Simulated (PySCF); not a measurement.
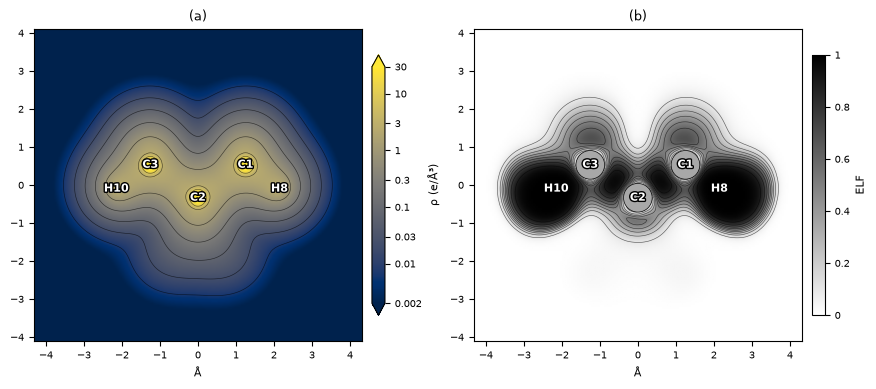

Figure 1: C₄H₁₀O (SMILES CC(C)(C)O). (a) total electron density; (b) ELF on the plane of atoms C1, C2 and C3. Grey discs cover the atomic cores in the ELF map.

Geometry: PBE0-D3(BJ)/def2-TZVP.

All numbers below come from PBE0/aug-cc-pVTZ, SCF density, gas phase in PySCF.

The calculation's input:

```
{"job": {"kind": "uv", "xc": "PBE0", "basis": "aug-cc-pVTZ", "ip": false, "dynamic": true}, "charge": 0, "multiplicity": 1}
C     -1.165208    -0.819496     0.228783
C      0.080602     0.056029     0.222470
C     -0.103353     1.246028    -0.709687
C      1.303427    -0.750958    -0.172036
O      0.349308     0.518541     1.544875
H     -2.040283    -0.243417     0.545046
H     -1.372546    -1.220615    -0.766118
H     -1.035274    -1.653853     0.920707
H     -0.969627     1.843177    -0.407995
H      0.780811     1.885671    -0.682666
H     -0.267127     0.920741    -1.739857
H      1.181532    -1.175143    -1.170525
H      1.460984    -1.565255     0.537648
H      2.191521    -0.116236    -0.167861
H     -0.400309     1.046897     1.833023
```

Run with:

```sh
OMP_NUM_THREADS=2 python probes_run.py task.json out
```

Q: Describe what can be read from this map.

A:
- The section cuts through C and H sites.
- C–C (1.52 Å): ρ is about 1.7 e/Å³ halfway; the ELF peaks at about 0.95 between the atoms (a covalent bond).
- C–H (1.09 Å): ρ is about 2 e/Å³ halfway; the ELF climbs to about 1 towards the hydrogen, as it does in any bond to H: an ordinary covalent bond to hydrogen.

The TDDFT PBE0/aug-cc-pVTZ run behind this (15 atoms in its input) took 78 s (wall time) on 2 threads of Intel Xeon Platinum 8259CL, with a peak memory of 2.1 GiB. The host was shared with other jobs, which can slow a run.
